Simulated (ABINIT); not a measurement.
# Neighbours in MgI₂, shell by shell

MgI₂, cubic, space group Fm3̄m (No. 225); a = 7.416 Å. Cell and atoms were relaxed with PBEsol in ABINIT.

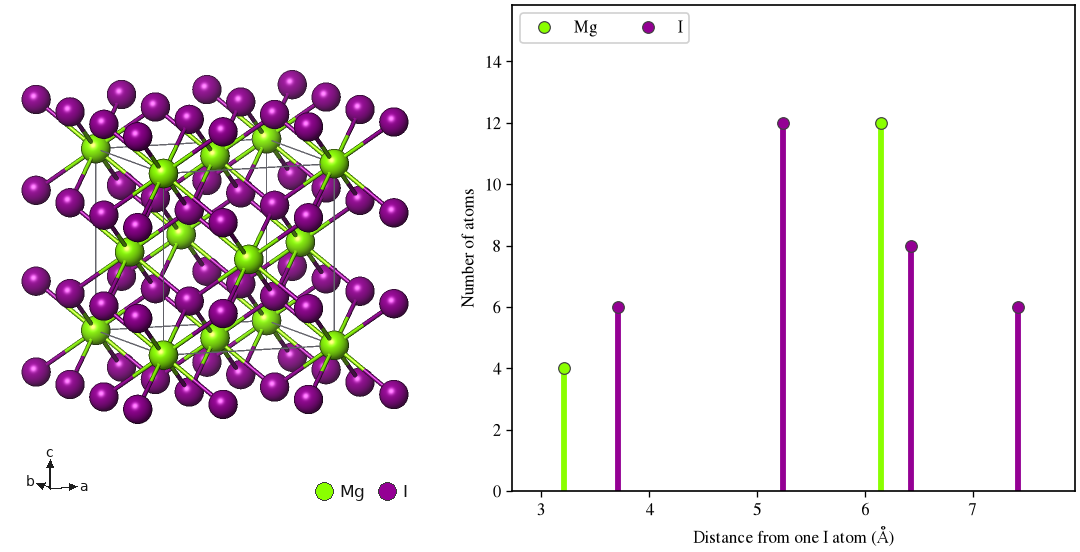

Counting outward from one I, the atoms come in shells: 4 Mg at 3.21 Å, 6 I at 3.71 Å, 12 I at 5.24 Å and 12 Mg at 6.15 Å. A pair distribution function has its peaks at these distances, each broadened by the atoms' motion. The nearest other I atoms lie 3.71 Å away, 1.15 times as far as the first shell.

```
distance (Å)  element  atoms
       3.211       Mg      4
       3.708        I      6
       5.244        I     12
       6.149       Mg     12
       6.422        I      8
       7.416        I      6
```

The structure was constructed for the calculation and doesn't come from an experiment.

Cost of the run (ABINIT, relax cell and atoms, PBEsol, MgI2, 3 atoms, k-mesh 6×6×6, cutoff 42 Ha): 81 s of wall time on 4 MPI ranks of Arm Neoverse V1, shared host.
